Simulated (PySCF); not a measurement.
C5H16BNSi

```yaml
atoms:
  - { symbol: B, position_ang: [-1.5263, 1.9988, -0.5978] }
  - { symbol: N, position_ang: [-1.0446, 0.5112, -1.1483] }
  - { symbol: C, position_ang: [-0.6800, -0.5133, -0.1739] }
  - { symbol: C, position_ang: [0.4622, -0.0901, 0.7199] }
  - { symbol: C, position_ang: [1.7642, 0.1394, -0.0477] }
  - { symbol: C, position_ang: [2.9439, 0.3215, 0.8992] }
  - { symbol: C, position_ang: [-1.8864, -1.1661, 0.5084] }
  - { symbol: Si, position_ang: [-0.9447, -2.3493, -0.6113] }
  - { symbol: H, position_ang: [-0.5529, 2.5683, -0.2113] }
  - { symbol: H, position_ang: [-2.3300, 1.8086, 0.2593] }
  - { symbol: H, position_ang: [-1.9973, 2.5252, -1.5631] }
  - { symbol: H, position_ang: [-1.8302, 0.1862, -1.7018] }
  - { symbol: H, position_ang: [-0.2679, 0.6975, -1.7757] }
  - { symbol: H, position_ang: [0.6231, -0.8702, 1.4674] }
  - { symbol: H, position_ang: [0.1807, 0.8275, 1.2403] }
  - { symbol: H, position_ang: [1.9518, -0.7164, -0.7050] }
  - { symbol: H, position_ang: [1.6698, 1.0333, -0.6681] }
  - { symbol: H, position_ang: [3.8611, 0.4997, 0.3425] }
  - { symbol: H, position_ang: [3.0821, -0.5661, 1.5134] }
  - { symbol: H, position_ang: [2.7703, 1.1699, 1.5566] }
  - { symbol: H, position_ang: [-2.8499, -0.7738, 0.2135] }
  - { symbol: H, position_ang: [-1.8239, -1.2604, 1.5830] }
  - { symbol: H, position_ang: [-1.5100, -2.6132, -1.9246] }
  - { symbol: H, position_ang: [-0.0770, -3.3485, -0.0229] }
```

Geometry: GFN2-xTB.

Theory: PBE0/pcSseg-1, SCF density, gas phase, non-relativistic in PySCF 2.14.0.

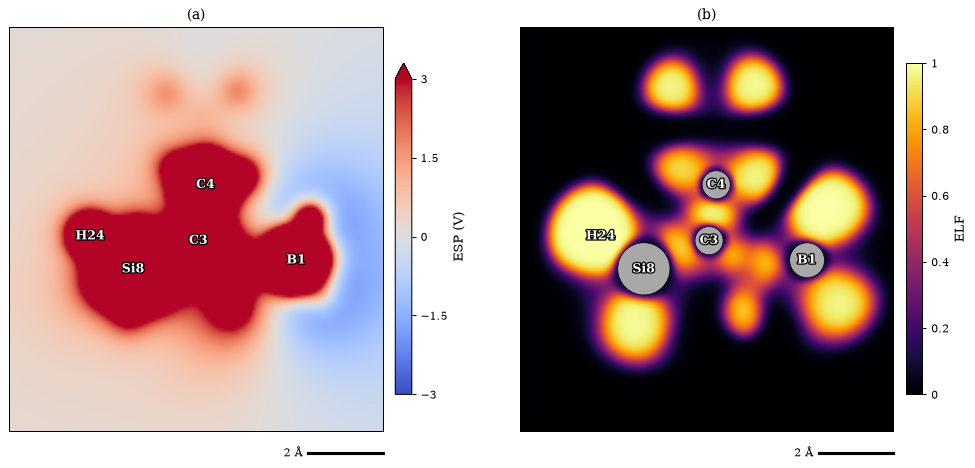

Figure 1. (a) electrostatic potential; (b) ELF on the plane of atoms C4, C3 and Si8. Grey discs cover the atomic cores in the ELF map.

Q: Describe what can be read from this map.

A: Atoms in the plane: B, C, Si and H. C–C (1.51 Å): the ELF peaks at about 0.95 between the atoms, as expected for localised, covalent bonding. C–Si (1.91 Å): the ELF peaks at about 0.85 between the atoms, as expected for a shared electron pair. In this plane, outside the dense part of the molecule, the potential is most negative (−1.6 V) near H11, which lies off the plane.

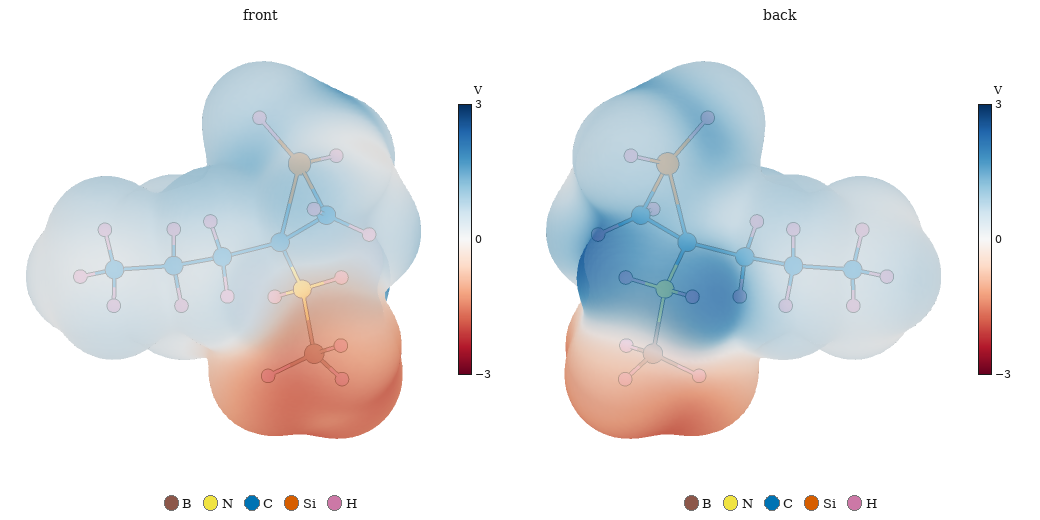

Figure 2. The molecular electrostatic potential painted on the density surface at 0.002 e/bohr³, seen from the front and from behind; the colour scale runs from red (negative) to blue (positive).

Q: Where is the surface potential most negative and most positive?

A: The most negative region (about −1.7 V) lies over H11, the most positive (about +2.3 V) over H12.

The PBE0/pcSseg-1 NMR shielding run behind this (24 atoms in its input) took 1.9 min of wall time on one thread of Arm Neoverse N1, with a peak memory of 0.97 GiB. The host was shared with other jobs.
